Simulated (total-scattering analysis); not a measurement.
# Which pairs make the peaks of G(r)? The case of zinc-blende GaP

64 atoms of zinc-blende GaP at 770 K were simulated by ab initio molecular dynamics, DFT, LDA, Gaussian and plane waves, DZVP-MOLOPT-SR basis, GTH potentials, 400 Ry, CSVR thermostat, no spin, fixed volume, run in CP2K. The density is 4.09 g/cm³. All curves are averages over 0.7 ps.

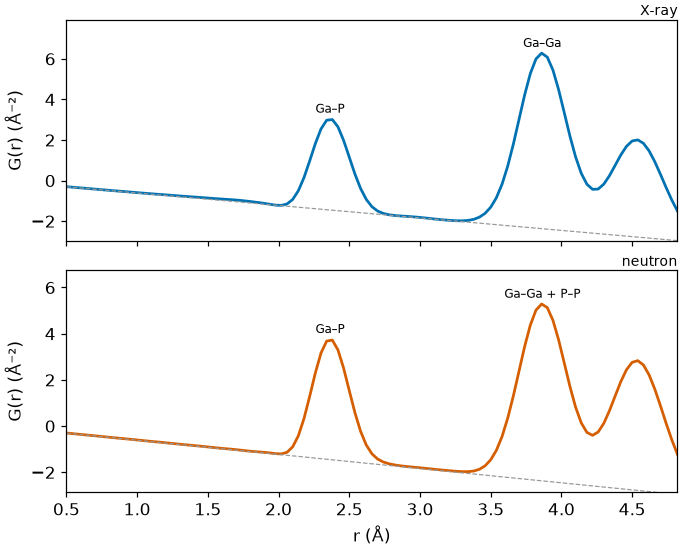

In the X-ray curve the peak at 2.36 Å comes mainly from Ga–P pairs and that at 3.86 Å from Ga–Ga pairs. In the neutron curve the peak at 2.36 Å comes mainly from Ga–P pairs and that at 3.87 Å from Ga–Ga and P–P pairs together. X-rays bring out Ga–Ga (45 % of their weight at Q = 0, 34 % for neutrons), neutrons P–P (17 % against 11 %). The dashed line is −4πρ₀r, with 0.0489 atoms per Å³; G(r) runs along it at small r, where there are no pairs. The curves include the broadening of a measurement up to Q = 25 Å⁻¹ with a Lorch window.

The run (CP2K, dynamics, LDA, GaP, 64 atoms, basis DZVP) took 84 min on 4 MPI ranks of Arm Neoverse V2, shared host.
